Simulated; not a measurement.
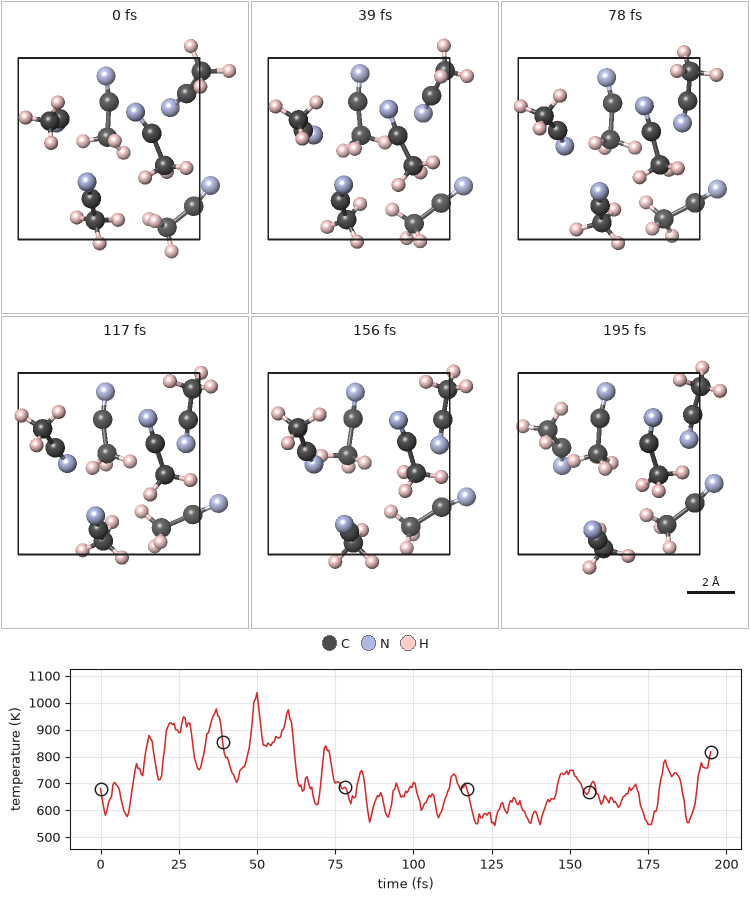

First-principles dynamics of a periodic cell with 6 CH3CN at 0.871 g/cm³, 195 fs long. It starts from the last geometry of an earlier run, with fresh velocities. Frames and the history of the run. The picture is a ball-and-stick view of the simulation cell, seen along the a axis. Atoms that leave the cell re-enter on the other side.

All numbers below come from DFT PBE, scalar-relativistic, plane waves, PAW. Settings: plane-wave cutoff 420 eV; k-point mesh 1 × 1 × 1; Fermi-Dirac smearing 0.02 eV; low-accuracy preset; Langevin thermostat (NVT); set temperature 700 K; time step 0.5 fs; friction 0.01 per fs.

> What happens in this trajectory?

The mean temperature in the second half is 650 K (standard deviation 62 K). The potential energy in the second half lies on average 10.4 meV per atom below the first frame. Root-mean-square distances from the starting positions over the second half, with the common drift of all atoms taken out: H 1.17 Å, N 1.10 Å, C 0.66 Å. The heavy atoms stay within a fraction of a molecule's size of their starting places; so short a run doesn't tell a liquid from a solid.

Limits of the set-up: the program's low-accuracy preset was used; the periodic images lie only 7.8 Å apart, so the values are limited by the cell's size.

The PBE dynamics run behind this (36 atoms in its input) took 9.8 min on one thread of Intel Xeon 6975P-C (Granite Rapids), with a peak memory of 0.53 GiB. Launch command: `dft run input.yaml --threads 1 --pin off --max-ram 3072MiB --backend cpu --events-out ev --progress --plain --runs-dir out`. The host was shared, so the time is rough. The program was a development build.
